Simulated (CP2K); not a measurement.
**PBE0-D4/DZVP-MOLOPT-PBE0-GTH (core potential, admm exchange DEFAULT, admm type ADMM2, ngrids 4) run of CH4BN (SMILES [BH3-][N+]#C)**

What is the energy change on altering one bond length of CH4BN at PBE0-D4/DZVP-MOLOPT-PBE0-GTH (core potential, admm exchange DEFAULT, admm type ADMM2, ngrids 4)? 

The results are computed with CP2K 2026.2.

2 further runs of the same task are left out: 2 set aside as unsound or not needed.

### Step 1. The system as given

The species is CH4BN (7 atoms), meant as a singlet with charge 0. As SMILES, `[BH3-][N+]#C`. The coordinates come from a GFN2-xTB relaxation.

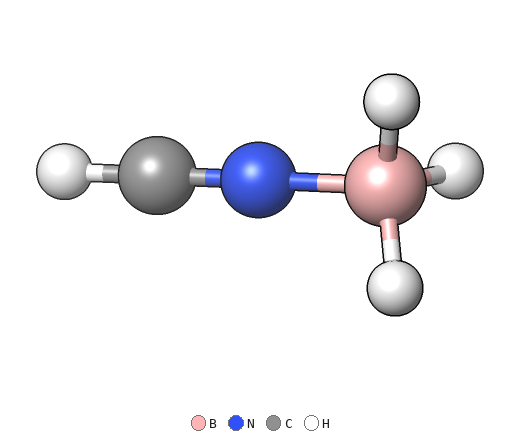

The structure, seen from a chosen angle (boron pink, nitrogen blue, carbon grey, hydrogen white).

### Step 2. Energy and one-electron properties at PBE0-D4/DZVP-MOLOPT-PBE0-GTH (core potential, admm exchange DEFAULT, admm type ADMM2, ngrids 4)

The input, mol.inp:

```
&GLOBAL
    PROJECT_NAME mol
    RUN_TYPE ENERGY_FORCE
    PRINT_LEVEL MEDIUM
&END GLOBAL

&FORCE_EVAL
    METHOD QUICKSTEP
    &DFT
        BASIS_SET_FILE_NAME BASIS_MOLOPT_UZH
        BASIS_SET_FILE_NAME BASIS_ADMM_UZH
        POTENTIAL_FILE_NAME POTENTIAL_UZH
        &QS
            METHOD GAPW
            EPS_DEFAULT 1.0E-10
        &END QS
        &MGRID
            CUTOFF 320
            REL_CUTOFF 50
            NGRIDS 4
        &END MGRID
        &POISSON
            PERIODIC NONE
            POISSON_SOLVER WAVELET
        &END POISSON
        &SCF
            SCF_GUESS ATOMIC
            EPS_SCF 1.0E-06
            MAX_SCF 80
            ADDED_MOS 10
            &DIAGONALIZATION
                ALGORITHM STANDARD
            &END DIAGONALIZATION
            &MIXING
                METHOD DIRECT_P_MIXING
                ALPHA 0.4
            &END MIXING
        &END SCF
        &XC
            &XC_FUNCTIONAL
                &HYB_GGA_XC_PBEH
                &END HYB_GGA_XC_PBEH
            &END XC_FUNCTIONAL
            &HF
                FRACTION 0.25
                &SCREENING
                    EPS_SCHWARZ 1.0E-09
                &END SCREENING
                &MEMORY
                    MAX_MEMORY 1050
                &END MEMORY
            &END HF
            &VDW_POTENTIAL
                POTENTIAL_TYPE PAIR_POTENTIAL
                &PAIR_POTENTIAL
                    TYPE DFTD4
                    REFERENCE_FUNCTIONAL PBE0
                &END PAIR_POTENTIAL
            &END VDW_POTENTIAL
        &END XC
        &AUXILIARY_DENSITY_MATRIX_METHOD
            ADMM_TYPE ADMM2
            EXCH_CORRECTION_FUNC DEFAULT
        &END AUXILIARY_DENSITY_MATRIX_METHOD
        &LOCALIZE
            METHOD JACOBI
            OPERATOR BERRY
            EPS_LOCALIZATION 1.0E-5
            &PRINT
                &WANNIER_CENTERS
                    IONS+CENTERS T
                    FILENAME =centres.xyz
                &END WANNIER_CENTERS
                &WANNIER_SPREADS
                    FILENAME =spreads.txt
                &END WANNIER_SPREADS
            &END PRINT
        &END LOCALIZE
        &PRINT
            &MOMENTS
                PERIODIC F
                REFERENCE COM
                MAX_MOMENT 2
            &END MOMENTS
            &MO ON
                ENERGIES T
                OCCUPATION_NUMBERS T
                NDIGITS 6
                &EACH
                    QS_SCF 0
                &END EACH
                ADD_LAST NUMERIC
            &END MO
            &HIRSHFELD OFF
            &END HIRSHFELD
            &E_DENSITY_CUBE
                STRIDE 2 2 2
            &END E_DENSITY_CUBE
            &ELF_CUBE
                STRIDE 2 2 2
            &END ELF_CUBE
            &V_HARTREE_CUBE
                STRIDE 2 2 2
            &END V_HARTREE_CUBE
            &OVERLAP_CONDITION ON
            &END OVERLAP_CONDITION
            &KINETIC_ENERGY ON
            &END KINETIC_ENERGY
        &END PRINT
    &END DFT
    &SUBSYS
        &CELL
            ABC 10.5 10.5 10.5
            PERIODIC NONE
        &END CELL
        &COORD
            UNIT bohr
            B     -1.2836343     1.1704019    -0.5129284
            N      0.6483650    -0.5996857     0.2606688
            C      2.1886997    -2.0007286     0.8756613
            H     -3.0239208    -0.0781969    -1.2062122
            H     -0.3719926     2.3931114    -2.1691977
            H     -1.7608090     2.3941885     1.3154761
            H      3.6033109    -3.2790906     1.4365320
        &END COORD
        &TOPOLOGY
            &CENTER_COORDINATES
            &END CENTER_COORDINATES
        &END TOPOLOGY
        &KIND B
            BASIS_SET ORB DZVP-MOLOPT-PBE0-GTH-q3
            BASIS_SET AUX_FIT admm-dzp-q3
            POTENTIAL GTH-PBE0-q3
        &END KIND
        &KIND N
            BASIS_SET ORB DZVP-MOLOPT-PBE0-GTH-q5
            BASIS_SET AUX_FIT admm-dzp-q5
            POTENTIAL GTH-PBE0-q5
        &END KIND
        &KIND C
            BASIS_SET ORB DZVP-MOLOPT-PBE0-GTH-q4
            BASIS_SET AUX_FIT admm-dzp-q4
            POTENTIAL GTH-PBE0-q4
        &END KIND
        &KIND H
            BASIS_SET ORB DZVP-MOLOPT-PBE0-GTH-q1
            BASIS_SET AUX_FIT admm-dzp-q1
            POTENTIAL GTH-PBE0-q1
        &END KIND
    &END SUBSYS
    &PRINT
        &FORCES ON
        &END FORCES
    &END PRINT
&END FORCE_EVAL
```

On the command line:

```console
$ OMP_NUM_THREADS=1 cp2k.psmp mol.inp > mol.out
```

Output:

```text
CP2K| version string:                                       CP2K version 2026.2
 CP2K| Input file name                                                   mol.inp

 GLOBAL| Basis set file name                                    BASIS_MOLOPT_UZH
 GLOBAL| Potential file name                                       POTENTIAL_UZH
 GLOBAL| Coordinate file name                                      __STD_INPUT__
 GLOBAL| Method name                                                        CP2K
 GLOBAL| Project name                                                        mol
 GLOBAL| Run type                                                   ENERGY_FORCE
 GLOBAL| FFT library                                                       FFTW3
 GLOBAL| Diagonalization library                                       ScaLAPACK
 GLOBAL| Global print level                                               MEDIUM
 GLOBAL| Total number of message passing processes                             1
 GLOBAL| Number of threads for this process                                    1
 GLOBAL| CPU model name                                                  UNKNOWN

 CELL| Volume [angstrom^3]:                                          1157.625000
 CELL| Vector a [angstrom]:      10.500     0.000     0.000   |a| =    10.500000
 CELL| Vector b [angstrom]:       0.000    10.500     0.000   |b| =    10.500000
 CELL| Vector c [angstrom]:       0.000     0.000    10.500   |c| =    10.500000
 CELL| Angle (b,c), alpha [degree]:                                    90.000000
 CELL| Angle (a,c), beta  [degree]:                                    90.000000
 CELL| Angle (a,b), gamma [degree]:                                    90.000000
 CELL| Numerically orthorhombic:                                             YES
 CELL| Periodicity                                                          NONE

 GENERATE|  Preliminary Number of Bonds generated:                             0
 GENERATE|  Achieved consistency in connectivity generation.

 DFT| Spin restricted Kohn-Sham (RKS) calculation                            RKS
 DFT| Multiplicity                                                             1
 DFT| Number of spin states                                                    1
 DFT| Charge                                                                   0
 DFT| Self-interaction correction (SIC)                                       NO
 DFT| Cutoffs: density                                              1.000000E-10
 DFT|          gradient                                             1.000000E-10
 DFT|          tau                                                  1.000000E-10
 DFT|          cutoff_smoothing_range                               0.000000E+00
 DFT| XC density smoothing                                                  NONE
 DFT| XC derivatives                                                          PW

 FUNCTIONAL| HYB_GGA_XC_PBEH:
 FUNCTIONAL| {scale=1.000, spin-unpolarized}

 vdW POTENTIAL|                                                   Pair Potential
 vdW POTENTIAL|          DFT-D4(Version 4.0)
 vdW POTENTIAL|          see
 vdW POTENTIAL|          E. Caldeweyher et al, PCCP 22: 8499 (2020)
 vdW POTENTIAL|          E. Caldeweyher et al, JCP 150: 154122 (2019)
 vdW POTENTIAL|          E. Caldeweyher et al, JCP 147: 034112 (2017)

 QS| Method:                                                                GAPW
 QS| Density plane wave grid type                        NON-SPHERICAL FULLSPACE
 QS| Number of grid levels:                                                    4
 QS| Density cutoff [a.u.]:                                                160.0
 QS| Multi grid cutoff [a.u.]: 1) grid level                               160.0
 QS|                           2) grid level                                53.3
 QS|                           3) grid level                                17.8
 QS|                           4) grid level                                 5.9
 QS| Grid level progression factor:                                          3.0
 QS| Relative density cutoff [a.u.]:                                        25.0
 QS| Interaction thresholds: eps_pgf_orb:                                1.0E-05
 QS|                         eps_filter_matrix:                          0.0E+00
 QS|                         eps_core_charge:                            1.0E-12
 QS|                         eps_rho_gspace:                             1.0E-10
 QS|                         eps_rho_rspace:                             1.0E-10
 QS|                         eps_gvg_rspace:                             1.0E-05
 QS|                         eps_ppl:                                    1.0E-02
 QS|                         eps_ppnl:                                   1.0E-07
 QS| GAPW|      One center basis from orbital basis primitives
 QS| GAPW|                   eps_fit:                                    1.0E-04
 QS| GAPW|                   eps_iso:                                    1.0E-12
 QS| GAPW|                   eps_svd:                                    1.0E-08
 QS| GAPW|                   eps_cpc:                                    1.0E-10
 QS| GAPW|   atom-r-grid: quadrature:                                     GC_LOG
 QS| GAPW|      atom-s-grid:  max l :                                          4
 QS| GAPW|      max_l_rho0 :                                                   2
 QS| GAPW|      At least one kind is NOT PAW, i.e. it has only soft AO
 QS| GAPW|      The NOT PAW atoms are treated fully GPW

[... 268 lines left out ...]
  Step     Update method      Time    Convergence         Total energy    Change
[... 18 lines left out ...]
  *** SCF run converged in    15 steps ***
[... 10 lines left out ...]
  Core Hamiltonian energy:                                     15.43157434549470
  Hartree energy:                                              32.26978146485314
  Exchange-correlation energy:                                 -5.00729331548731
  Hartree-Fock Exchange energy:                                -1.43466952624945
  Dispersion energy:                                           -0.00244466895295
[... 4 lines left out ...]
  Total energy:                                               -20.73793852442306
[... 10 lines left out ...]
 MO| E(Fermi):           -0.295070 a.u.         -8.029258 eV
 MO| Band gap:            0.256625 a.u.          6.983118 eV

 The electron density is written in Cube    file format to the file:

 mol-ELECTRON_DENSITY-1_0.cube

 Soft electronic charge (R-space) :      -15.8356125069
 Hard electronic charge (R-space) :       -0.1643867249
 Total electronic charge (R-space):      -15.9999992318

 !-----------------------------------------------------------------------------!
                     Mulliken Population Analysis

 #  Atom  Element  Kind  Atomic population                           Net charge
       1     B        1          3.448877                             -0.448877
       2     N        2          4.854248                              0.145752
       3     C        3          3.782783                              0.217217
       4     H        4          0.977474                              0.022526
       5     H        4          0.977433                              0.022567
       6     H        4          0.977423                              0.022577
       7     H        4          0.981762                              0.018238
 # Total charge                             16.000000                  0.000000

 !-----------------------------------------------------------------------------!
  Electronic kinetic energy:                                  16.15230518980875

 ELECTRIC/MAGNETIC MOMENTS
  Reference Point [Bohr]             10.11903419      9.91478307     10.48305738
  Charges
    Electronic=    -16.00000000    Core=    16.00000000    Total=     0.00000000
  Dipoles are based on the traditional operator.
  Dipole moment [Debye]
    X=  0.3711266E+01 Y= -0.3380830E+01 Z=  0.1480683E+01  Total=      5.2341118
  Quadrupole moment [Debye*Angstrom]
                XX= -0.18325958E+02         XY= -0.19873766E+01         XZ=  0.87268795E+00
                YY= -0.18723805E+02         YZ= -0.79020624E+00         ZZ= -0.20173978E+02

 LOCALIZE| The spread relative to a set of orbitals is computed
 LOCALIZE| Orbitals to be localized: All orbitals
 LOCALIZE| If fractional occupation, fully occupied MOs are those
           within occupation tolerance of       0.00000001
 LOCALIZE| Spread defined by the Berry phase operator
 LOCALIZE| Optimal unitary transformation generated by Jacobi algorithm

 LOCALIZATION| Spin    1 The first      8 occupied orbitals are localized,
               with energies from    -1.029717 to    -0.295070 [a.u.].

 LOCALIZATION| Computing localization properties for OCCUPIED ORBITALS. Spin:  1
    Spread Functional     sum_in -w_i ln(|z_in|^2)    sum_in w_i(1-|z_in|^2)
                          sum_in w_i(1-|z_in|^2)/n
    Initial Spread (Berry) :                50.9164200346       44.8894929731
                                             5.6111866216
    Localization by iterative Jacobi rotation
   Iteration:    100         Tolerance:  0.8198E-01        Time:   0.000
   Iteration:    200         Tolerance:  0.3197E-01        Time:   0.000
   Iteration:    300         Tolerance:  0.1201E-01        Time:   0.000
   Iteration:    400         Tolerance:  0.4494E-02        Time:   0.000
   Iteration:    500         Tolerance:  0.1681E-02        Time:   0.000
   Iteration:    600         Tolerance:  0.6289E-03        Time:   0.000
   Iteration:    700         Tolerance:  0.2353E-03        Time:   0.000
   Iteration:    800         Tolerance:  0.8804E-04        Time:   0.000
   Iteration:    900         Tolerance:  0.3294E-04        Time:   0.000
   Iteration:   1000         Tolerance:  0.1233E-04        Time:   0.000
    Localization  for spin   1 converged in   1022 iterations
    Spread Functional     sum_in -w_i ln(|z_in|^2)    sum_in w_i(1-|z_in|^2)
                          sum_in w_i(1-|z_in|^2)/n
    Total Spread (Berry) :                  22.6988618090       21.5955138755
                                             2.6994392344

 *** WARNING in qs_scf_post_gpw.F:1989 :: ELF not implemented for GAPW ***
 *** calculations!                                                     ***

 ENERGY| Total FORCE_EVAL ( QS ) energy [hartree]            -20.737938524423047

 FORCES| Atomic forces [hartree/bohr]
 FORCES|   Atom     x               y               z               |f|
 FORCES|      1 -1.96640661E-02  1.78604275E-02 -7.78878890E-03   2.76827672E-02
 FORCES|      2  1.78527190E-02 -1.61308636E-02  6.98172596E-03   2.50533198E-02
 FORCES|      3  1.65306473E-03 -1.52348381E-03  6.33830686E-04   2.33567276E-03
[... 4 lines of this table left out ...]
 FORCES| Sum    -2.64181829E-07  9.26059977E-06 -5.39169705E-06
 FORCES| Total atomic force                                       1.07190903E-05

 MEMORY| Estimated peak process memory [MiB]                                 910

 -------------------------------------------------------------------------------
 ----                             MULTIGRID INFO                            ----
 -------------------------------------------------------------------------------
 count for grid        1:          20195          cutoff [a.u.]          160.00
 count for grid        2:          10458          cutoff [a.u.]           53.33
 count for grid        3:           5410          cutoff [a.u.]           17.78
 count for grid        4:           1021          cutoff [a.u.]            5.93
 total gridlevel count  :          37084

 -------------------------------------------------------------------------------
 -                                                                             -
 -                                T I M I N G                                  -
 -                                                                             -
 -------------------------------------------------------------------------------
 SUBROUTINE                       CALLS  ASD         SELF TIME        TOTAL TIME
                                MAXIMUM       AVERAGE  MAXIMUM  AVERAGE  MAXIMUM
 CP2K                                 1  1.0    0.042    0.042   39.968   39.968
 qs_forces                            1  2.0    0.000    0.000   39.310   39.310
 rebuild_ks_matrix                   16  6.8    0.000    0.000   37.180   37.180
 qs_ks_build_kohn_sham_matrix        16  7.8    0.002    0.002   37.180   37.180
 qs_energies                          1  3.0    0.000    0.000   36.427   36.427
 scf_env_do_scf                       1  4.0    0.000    0.000   35.911   35.911
 scf_env_do_scf_inner_loop           15  5.0    0.001    0.001   35.911   35.911
 qs_ks_update_qs_env                 15  6.0    0.000    0.000   34.304   34.304
 qs_vxc_create                       32  8.8    0.001    0.001   25.149   25.149
 xc_vxc_pw_create                    32  9.8    0.239    0.239   25.148   25.148
 xc_rho_set_and_dset_create          32 10.8    0.157    0.157   19.258   19.258
 xc_functional_eval                 496 10.9    0.001    0.001   16.079   16.079
 fft_wrap_pw1pw2                    577 11.5    0.008    0.008   14.465   14.465
 fft_wrap_pw1pw2_160                385 12.7    0.119    0.119   13.951   13.951
 fft3d_s                            578 13.5    8.824    8.824    8.832    8.832
 -------------------------------------------------------------------------------

 -------------------------------------------------------------------------------
```

It also wrote spreads.txt:

```text
8
1_0
     1      2.67392648      2.55765827
     2      2.66309111      2.54402561
     3      2.11317120      2.04021056
     4      1.92020818      1.85967129
     5      2.65496510      2.53973984
     6      3.56437335      3.35889679
     7      3.56207725      3.35747816
     8      3.54704914      3.33783336
 Total    22.6988618090   21.5955138755
```

Wall time 41 s (1 thread of Arm Neoverse V2, shared host); peak memory 0.93 GiB.

Atomic charges (e):

| atom | Mulliken |
| --- | --- |
| B1 | -0.449 |
| N2 | +0.146 |
| C3 | +0.217 |
| H4 | +0.023 |
| H5 | +0.023 |
| H6 | +0.023 |
| H7 | +0.018 |

(Continued in part 2 of 2.)
